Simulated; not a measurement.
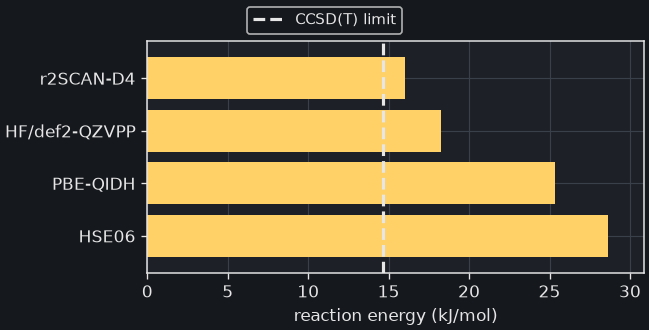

Electronic reaction energy of CH₆InP ([CH3][InH][PH2]) + CH₄O (CO) → C₂H₇InO (C[O][InH][CH3]) + PH₃ (P) (SMILES in brackets) at several levels (functionals in def2-TZVPP unless a basis is named), isolated molecules at PBE0-D4 triple-zeta geometries, minima by their frequencies, no zero-point or thermal terms. The line is frozen-core CCSD(T) at the basis limit (MP2 extrapolated from triple and quadruple zeta, plus CCSD(T) less MP2 in a smaller set). PBE-QIDH holds a correlation term that converges slowly with the basis, so part of the distance to the limit is basis error. No dispersion term is added to PBE-QIDH and HSE06. Core potentials past Kr.

> What range do the values span, the line included?

From 14.6 kJ/mol (CCSD(T) limit) to 28.6 kJ/mol (HSE06).

> Give the values.

```csv
level,kJ/mol,less CCSD(T) limit
r2SCAN-D4,16.0,1.4
HF/def2-QZVPP,18.3,3.6
PBE-QIDH,25.3,10.7
HSE06,28.6,14.0
CCSD(T) limit,14.6,0.0
```

Note: outer-core shells are correlated without core-valence functions, which makes the correlated values less sure; spin-orbit coupling is left out, and with In it can shift these values; one conformer of each flexible molecule.
